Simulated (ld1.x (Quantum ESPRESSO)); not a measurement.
# Pseudopotential generation for Cr: TM, PBE

Do these settings give a usable potential? It is generated, then checked for transferability, scattering, ghosts and hardness.

The numbers are computed with ld1.x (Quantum ESPRESSO) 7.5 (PBE, scalar-relativistic, spin-unpolarised reference atom).

### 1 The design

The settings as typed:

- element: chromium (Cr, Z = 24)
- type: norm-conserving Troullier–Martins (Kleinman–Bylander form)
- frozen core: [Ar]
- valence charge: 6
- reference configuration: 3d5 4s1 4p0
- partial waves: 4s (bound): rc 3.05 bohr; 4p (bound, empty): rc 3.30 bohr; 3d (bound): rc 2.10 bohr
- local potential: the d channel
- core correction: Bessel-smoothed model core, default radius (core density twice the valence density)

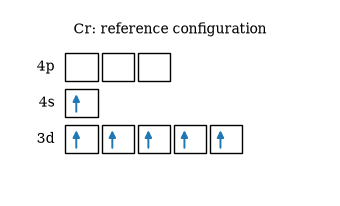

The outer shells as boxes. The arrows follow Hund's rule for the drawing; the calculation itself is spin-unpolarised.

### 2 Generation

Cr.in reads:

```
 &input
   title='Cr', zed=24., rel=1, dft='PBE', iswitch=3,
   config='[Ar] 3d5 4s1 4p0',
   nld=3, rlderiv=3.60, eminld=-2.0, emaxld=5.0, deld=0.02
 /
 &inputp
   pseudotype=2, tm=.true., lloc=2,
   nlcc=.true., new_core_ps=.true.,
   file_pseudopw='Cr.UPF', file_wfcaegen='ae.wfc', file_wfcncgen='nc.wfc', file_beta='beta', file_chi='chi'
 /
3
4S  1  0   1.00   0.00  3.05  3.05  0.0
4P  2  1   0.00   0.00  3.30  3.30  0.0
3D  3  2   5.00   0.00  2.10  2.10  0.0
 &test
   configts(1)='3d5 4s1 4p0'
 /
```

On the command line:

```console
$ ld1.x < Cr.in > Cr.out
```

Output in Cr.out (without the banner and most projector matrices):

```text
     Program LD1 v.7.5
     --------------------------- All-electron run ----------------------------

     Cr
     scalar relativistic calculation

     atomic number is 24.00
     dft =PBE   lsd =0 sic =0 latt =0  beta=0.20 tr2=1.0E-14
     Exchange-correlation= PBE
                           (   1   4   3   4   0   0   0)
     mesh =1183 r(mesh) =  99.18097 a.u. xmin = -7.00 dx = 0.01250
     1 Ry =  13.60569312 eV, c = 137.03599908

     n l     nl                  e(Ry)          e(Ha)          e(eV)
     1 0     1S 1( 2.00)      -432.2430      -216.1215     -5880.9659
     2 0     2S 1( 2.00)       -49.0343       -24.5172      -667.1462
     2 1     2P 1( 6.00)       -41.2106       -20.6053      -560.6988
     3 0     3S 1( 2.00)        -5.4382        -2.7191       -73.9910
     3 1     3P 1( 6.00)        -3.3400        -1.6700       -45.4429
     3 2     3D 1( 5.00)        -0.2141        -0.1070        -2.9129
     4 0     4S 1( 1.00)        -0.2945        -0.1473        -4.0069
     4 1     4P 1( 0.00)        -0.0727        -0.0363        -0.9885

     final scf error:  2.9E-15 reached in  30 iterations

     Etot =   -2101.058399 Ry,   -1050.529200 Ha,  -28586.355814 eV

     Ekin =    2122.324354 Ry,    1061.162177 Ha,   28875.693865 eV
     Encl =   -5013.937674 Ry,   -2506.968837 Ha,  -68218.097330 eV
     Eh   =     887.776586 Ry,     443.888293 Ha,   12078.815786 eV
     Exc  =     -97.221665 Ry,     -48.610832 Ha,   -1322.768135 eV

     normalization and overlap integrals

     s(1S/1S) =  1.000000  <r> =   0.0636  <r2> =    0.0054  r(max) =   0.0417
     s(2S/2S) =  1.000000  <r> =   0.2931  <r2> =    0.1015  r(max) =   0.2428
     s(2P/2P) =  1.000000  <r> =   0.2598  <r2> =    0.0831  r(max) =   0.1988
     s(3S/3S) =  1.000000  <r> =   0.9019  <r2> =    0.9400  r(max) =   0.7764
     s(3P/3P) =  1.000000  <r> =   0.9660  <r2> =    1.1034  r(max) =   0.7961
     s(3D/3D) =  1.000000  <r> =   1.5165  <r2> =    3.3298  r(max) =   0.8369
     s(4S/4S) =  1.000000  <r> =   3.4357  <r2> =   13.7956  r(max) =   2.7441
     s(4P/4P) =  1.000000  <r> =   5.2574  <r2> =   33.3166  r(max) =   3.9430

     ------------------------ End of All-electron run ------------------------

     --------------------- Generating NC pseudopotential ---------------------

      Generating local pot.: lloc=2, matching radius rcloc =   2.1000

      Computing core charge for nlcc:

       r > 1.20 : true rho core
      Core charge pseudized with two Bessel functions
      Integrated core pseudo-charge :  10.21

      Wfc   4S  rcut= 3.071  Using Troullier-Martins method

      Wfc   4P  rcut= 3.310  Using Troullier-Martins method

     ------------------- End of pseudopotential generation -------------------

     [... the all-electron block is printed once more ...]


     Computing logarithmic derivative in   3.59023
     Computing logarithmic derivative in   3.59023
     Computing the partial wave expansion
     R is outside the sphere for l=    0 j= 0.00
     R is outside the sphere for l=    1 j= 0.00
       no projector for channel:   2

     ---------------------- Testing the pseudopotential ----------------------

     Cr
     scalar relativistic calculation

     atomic number is 24.00   valence charge is  6.00
     dft =PBE   lsd =0 sic =0 latt =0  beta=0.20 tr2=1.0E-14
     mesh =1183 r(mesh) =  99.18097 xmin = -7.00 dx = 0.01250

     n l     nl             e AE (Ry)        e PS (Ry)    De AE-PS (Ry)
     3 2     3D   1( 5.00)       -0.21409       -0.21409        0.00000
     1 0     4S   1( 1.00)       -0.29450       -0.29450        0.00000
     2 1     4P   1( 0.00)       -0.07265       -0.07265       -0.00000

     eps = 2.3E-15  iter = 38

     Etot =   -2101.058399 Ry,   -1050.529200 Ha,  -28586.355814 eV
     Etotps =   -37.239743 Ry,     -18.619871 Ha,    -506.672515 eV

     Ekin =      32.582630 Ry,      16.291315 Ha,     443.309272 eV
     Encl =     -63.334570 Ry,     -31.667285 Ha,    -861.710729 eV
     Ehrt =      18.623792 Ry,       9.311896 Ha,     253.389597 eV
     Ecxc =     -25.459521 Ry,     -12.729760 Ha,    -346.394429 eV
     (Ecc =     -17.858556 Ry,      -8.929278 Ha,    -242.978032 eV)
     Epseu=       0.347926 Ry,       0.173963 Ha,       4.733774 eV

     ---------------------- End of pseudopotential test ----------------------
```

It took 1.8 s on 1 thread of Neoverse-V2, shared host. This counts the later configuration tests of the new file too.

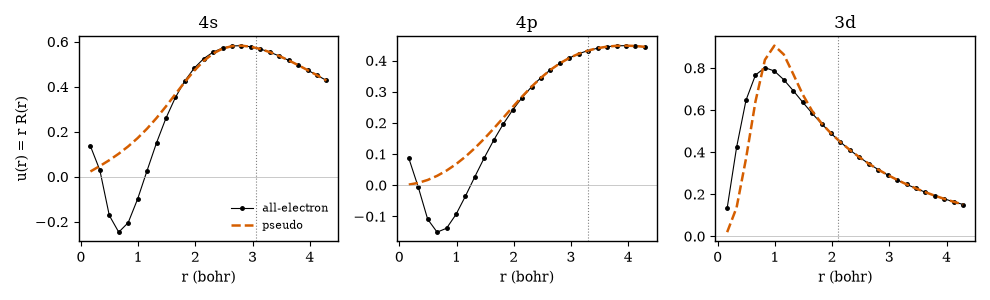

Bound waves of the atom and their pseudo partners (4s, 4p, 3d), with the matching radii dotted. The curves join 26 sampled radii, too few to resolve the innermost nodes.

### 3 Transferability test

Cr.test.in reads:

```
 &input
   title='Cr', zed=24., rel=1, dft='PBE', iswitch=2,
   config='[Ar] 3d5 4s1 4p0'
 /
 &test
   file_pseudo='Cr.UPF', nconf=8,
   configts(1)='3d5 4s1 4p0',
   configts(2)='3d5 4s0 4p0',
   configts(3)='3d4 4s0 4p0',
   configts(4)='3d3 4s0 4p0',
   configts(5)='3d4 4s1 4p1',
   configts(6)='3d2 4s0 4p0',
   configts(7)='3d6 4s0 4p0',
   configts(8)='3d5 4s0 4p1'
 /
```

On the command line:

```console
$ ld1.x < Cr.test.in > Cr.test.out
```

Cr.test.out, the pseudopotential blocks, each with the warnings that came before it:

```text
     ---------------------- Testing the pseudopotential ----------------------

     Cr
     scalar relativistic calculation

     atomic number is 24.00   valence charge is  6.00
     dft =PBE   lsd =0 sic =0 latt =0  beta=0.20 tr2=1.0E-14
     mesh =1183 r(mesh) =  99.18097 xmin = -7.00 dx = 0.01250

     n l     nl             e AE (Ry)        e PS (Ry)    De AE-PS (Ry)
     3 2     3D   1( 5.00)       -0.21409       -0.21409        0.00000
     1 0     4S   1( 1.00)       -0.29450       -0.29450        0.00000
     2 1     4P   1( 0.00)       -0.07265       -0.07265       -0.00000

     eps = 2.3E-15  iter = 38

     Etot =   -2101.058399 Ry,   -1050.529200 Ha,  -28586.355814 eV
     Etotps =   -37.239742 Ry,     -18.619871 Ha,    -506.672499 eV

     Ekin =      32.582632 Ry,      16.291316 Ha,     443.309291 eV
     Encl =     -63.334571 Ry,     -31.667285 Ha,    -861.710731 eV
     Ehrt =      18.623792 Ry,       9.311896 Ha,     253.389596 eV
     Ecxc =     -25.459521 Ry,     -12.729760 Ha,    -346.394429 eV
     (Ecc =     -17.858556 Ry,      -8.929278 Ha,    -242.978032 eV)
     Epseu=       0.347926 Ry,       0.173963 Ha,       4.733773 eV

     ---------------------- End of pseudopotential test ----------------------

     ---------------------- Testing the pseudopotential ----------------------

     Cr
     [...]
     n l     nl             e AE (Ry)        e PS (Ry)    De AE-PS (Ry)
     3 2     3D   1( 5.00)       -0.72577       -0.72516       -0.00061
     1 0     4S   1( 0.00)       -0.73147       -0.73296        0.00149
     2 1     4P   1( 0.00)       -0.44104       -0.44233        0.00129

     eps = 4.5E-15  iter = 18

     Etot =   -2100.551196 Ry,   -1050.275598 Ha,  -28579.454958 eV
     Etotps =   -36.731905 Ry,     -18.365953 Ha,    -499.763030 eV
     dEtot_ae =       0.507204 Ry
     dEtot_ps =       0.507837 Ry,   Delta E=      -0.000633 Ry

     [...]
     ---------------------- End of pseudopotential test ----------------------

     Warning: n=2, l=1 expected 0 nodes, found 1
     ---------------------- Testing the pseudopotential ----------------------

     Cr
     [...]
     n l     nl             e AE (Ry)        e PS (Ry)    De AE-PS (Ry)
     3 2     3D   1( 4.00)       -1.67988       -1.70780        0.02792  !
     1 0     4S   1( 0.00)       -1.37009       -1.38169        0.01160  !
     2 1     4P   1( 0.00)       -0.98872       -0.98872        0.00000

     eps = 8.9E-15  iter = 13

     Etot =   -2099.371357 Ry,   -1049.685678 Ha,  -28563.402430 eV
     Etotps =   -35.540579 Ry,     -17.770289 Ha,    -483.554208 eV
     dEtot_ae =       1.687043 Ry
     dEtot_ps =       1.699163 Ry,   Delta E=      -0.012120 Ry

     [...]
     ---------------------- End of pseudopotential test ----------------------

     Warning: n=1, l=0 expected 0 nodes, found 1
     ---------------------- Testing the pseudopotential ----------------------

     Cr
     [...]
     n l     nl             e AE (Ry)        e PS (Ry)    De AE-PS (Ry)
     3 2     3D   1( 3.00)       -2.87533       -2.94075        0.06542  !
     1 0     4S   1( 0.00)       -2.13084       -2.36426        0.23343  !
     2 1     4P   1( 0.00)       -1.66504       -1.66504        0.00000

     eps = 2.4E-16  iter = 11

     Etot =   -2097.111372 Ry,   -1048.555686 Ha,  -28532.653769 eV
     Etotps =   -33.233153 Ry,     -16.616577 Ha,    -452.160084 eV
     dEtot_ae =       3.947027 Ry
     dEtot_ps =       4.006589 Ry,   Delta E=      -0.059561 Ry

     [...]
     ---------------------- End of pseudopotential test ----------------------

     BEWARE! Errors in PS-KS equations
     ---------------------- Testing the pseudopotential ----------------------

     Cr
     [...]
     n l     nl             e AE (Ry)        e PS (Ry)    De AE-PS (Ry)
     3 2     3D   1( 4.00)       -0.54691       -1.03044        0.48353  !
     1 0     4S   1( 1.00)       -0.42770       -0.83978        0.41208  !
     2 1     4P   1( 1.00)       -0.15520       -0.15520        0.00000

     eps = 7.2E-15  iter = 43

     Etot =   -2100.800717 Ry,   -1050.400359 Ha,  -28582.849872 eV
     Etotps =   -36.801573 Ry,     -18.400786 Ha,    -500.710903 eV
     dEtot_ae =       0.257682 Ry
     dEtot_ps =       0.438169 Ry,   Delta E=      -0.180487 Ry

     [...]
     ---------------------- End of pseudopotential test ----------------------

     ---------------------- Testing the pseudopotential ----------------------

     Cr
     [...]
     n l     nl             e AE (Ry)        e PS (Ry)    De AE-PS (Ry)
     3 2     3D   1( 2.00)       -4.26285       -4.34120        0.07836  !
     1 0     4S   1( 0.00)       -2.99021       -2.99021        0.00000
     2 1     4P   1( 0.00)       -2.44832       -2.44832        0.00000

     eps = 1.0E-18  iter =  9

     Etot =   -2093.556959 Ry,   -1046.778479 Ha,  -28484.293517 eV
     Etotps =   -29.603574 Ry,     -14.801787 Ha,    -402.777141 eV
     dEtot_ae =       7.501440 Ry
     dEtot_ps =       7.636168 Ry,   Delta E=      -0.134728 Ry

     [...]
     ---------------------- End of pseudopotential test ----------------------

     Warning: convergence not achieved
     Warning: n=3, l=2 expected 0 nodes, found 1
     ---------------------- Testing the pseudopotential ----------------------

     Cr
     [...]
     n l     nl             e AE (Ry)        e PS (Ry)    De AE-PS (Ry)
     3 2     3D   1( 6.00)       -0.09794       -0.00000       -0.09794  !
     1 0     4S   1( 0.00)       -0.26129       -0.26129        0.00000
     2 1     4P   1( 0.00)       -0.06238       -0.06238        0.00000

     eps = 9.7E-03  iter =201

     Etot =   -2100.931120 Ry,   -1050.465560 Ha,  -28584.624093 eV
     Etotps =   -24.753747 Ry,     -12.376874 Ha,    -336.791888 eV
     dEtot_ae =       0.127279 Ry
     dEtot_ps =      12.485995 Ry,   Delta E=     -12.358716 Ry

     [...]
     ---------------------- End of pseudopotential test ----------------------

     ---------------------- Testing the pseudopotential ----------------------

     Cr
     [...]
     n l     nl             e AE (Ry)        e PS (Ry)    De AE-PS (Ry)
     3 2     3D   1( 5.00)       -0.31390       -0.31487        0.00097
     1 0     4S   1( 0.00)       -0.36372       -0.36397        0.00025
     2 1     4P   1( 1.00)       -0.12692       -0.12689       -0.00003

     eps = 5.5E-15  iter = 27

     Etot =   -2100.829013 Ry,   -1050.414507 Ha,  -28583.234856 eV
     Etotps =   -37.010209 Ry,     -18.505105 Ha,    -503.549550 eV
     dEtot_ae =       0.229386 Ry
     dEtot_ps =       0.229533 Ry,   Delta E=      -0.000146 Ry

     [...]
     ---------------------- End of pseudopotential test ----------------------
```

2 tests gave no usable energy difference (3d4 4s1 4p1; 3d6 4s0 4p0).

Excitation and ionisation energies from 3d5 4s1 4p0, with the error of the potential. A star marks tests that logged a warning.

```csv
valence configuration,charge,ΔE all-electron (eV),error AE − PS (meV)
3d5 4s0 4p0,+1,6.901,-8.6
3d4 4s0 4p0 *,+2,22.953,-165
3d3 4s0 4p0 *,+3,53.702,-810
3d2 4s0 4p0,+4,102.062,-1833
3d5 4s0 4p1,0,3.121,-2.0
```

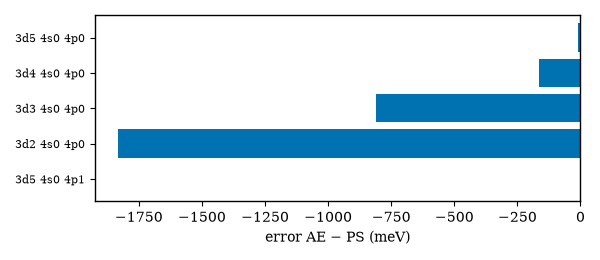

Error of the potential in each test configuration.

### 4 Does it scatter like the atom?

Taken from the files of the generation run. The phase is arctan(r·u′/u) with u = r·R, unwrapped, with energies in Ry. A pole is an energy at which the radial function vanishes at the test radius. The pseudo phase is shifted by a multiple of π to meet the all-electron one at the reference energy. Levels narrower than the energy grid can be missing from the poles. The last column is the largest difference on the grid between −1 and +1 Ry.

```tsv
channel	radius (bohr)	reference (Ry)	poles AE	poles PS	window around the reference with phases within 0.05 rad (Ry)	largest difference near zero (rad)
s	3.59	-0.29	0.36, 4.31	0.35, 3.27	below 1.3	0.015
p	3.59	-0.07	0.98	-1.41, 0.99, 4.74	-1.4 to 2.4	0.002
d	3.59	-0.21	-0.15, 2.15	-0.15, 2.42	below 0.5	0.257
```

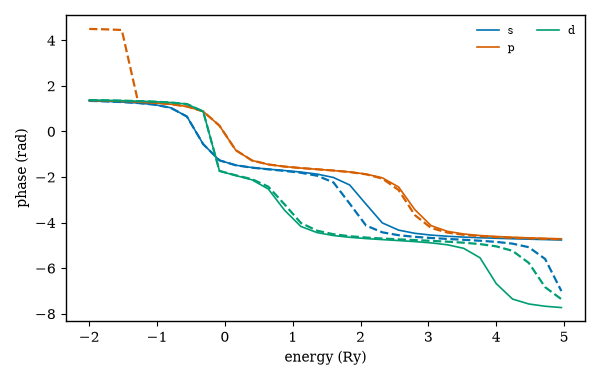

All-electron (solid) and pseudo (dashed) phases against energy.

### 5 Cutoff and ghost test in a Bessel basis

This step uses the generator's waves and projectors in a separate script. Basis: spherical Bessel functions vanishing at 20 bohr, q² up to the cutoff; potential fixed at the reference.

All-electron valence levels (Ry): 4s -0.2945, 4p -0.0727, 3d -0.2141. The lowest levels of each channel (Ry) by cutoff; the last column sums, over occupied levels, occupation times the distance from the level at 400 Ry. A positive value at high cutoff is not a bound level.

```tsv
cutoff (Ry)	s #1	s #2	p #1	p #2	d #1	f #1	Σ f·Δε (mRy)
8	-0.8259	-0.2894	-0.0726	0.0492	0.0498	0.1056	1324.3
12	-2.8445	-0.2941	-0.0726	0.0492	0.0493	0.1056	1317.6
21	-5.1871	-0.2945	-0.2448	-0.0726	0.0452	0.1056	1296.5
30	-5.8901	-0.2945	-1.0286	-0.0726	-0.0376	0.1056	882.6
40	-6.1168	-0.2945	-1.3336	-0.0726	-0.1815	0.1056	163.0
50	-6.1310	-0.2945	-1.4077	-0.0726	-0.2103	0.1056	19.0
55	-6.1310	-0.2945	-1.4122	-0.0726	-0.2128	0.1056	6.6
70	-6.1317	-0.2945	-1.4132	-0.0726	-0.2139	0.1056	0.9
90	-6.1324	-0.2945	-1.4137	-0.0726	-0.2140	0.1056	0.6
400	-6.1328	-0.2945	-1.4140	-0.0726	-0.2141	0.1056	0.0
```

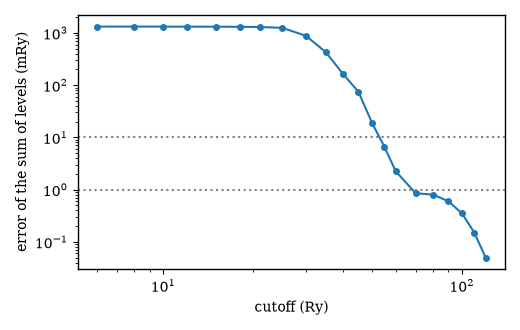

Occupation-weighted error of the valence levels against the cutoff; the dotted lines mark 10 and 1 mRy.

The sum stays within 10 mRy from 55 Ry and within 1 mRy from 70 Ry. The sum leaves out empty levels, which can need more. Ghost test: ghost states, bound below the all-electron valence or empty levels of the same l: s at -83.4 eV, p at -19.2 eV.

### 6 Summary of results

| quantity | value |
| --- | --- |
| cutoffs for 10 and 1 mRy, occupied levels | 55 Ry and 70 Ry |
| bound ghosts | s at -83.44 eV, p at -19.24 eV |
| largest test error (AE − PS) | -1833 meV, for 3d2 4s0 4p0 (2 tests unsolved) |
| largest phase difference near zero energy, channels read | 0.257 rad |

**Reading.** A bound ghost (s, p) makes it unfit for use: electrons can fall into a state that the atom doesn't have. The worst unpolarised test, 3d2 4s0 4p0, is off by 1833 meV on 102.1 eV; by total energies transferability rates as poor. That test lies far up in energy; among those under 40 eV, nearer to bonding, the largest error is 165 meV. Of the tests 2 gave no usable energy difference, which is a warning in itself. The potential is of middling hardness: the looser tolerance needs 55 Ry. The slowest occupied level is 3d: taken alone it needs 60 Ry to come within 1 mRy, against 12 Ry for 4s. Near zero energy the largest phase difference among the channels read is 0.26 rad, in the d channel. The pseudo curves have a pole with no partner nearby in the atom's: p at -1.41 Ry. All of this concerns the isolated atom, not yet a solid.
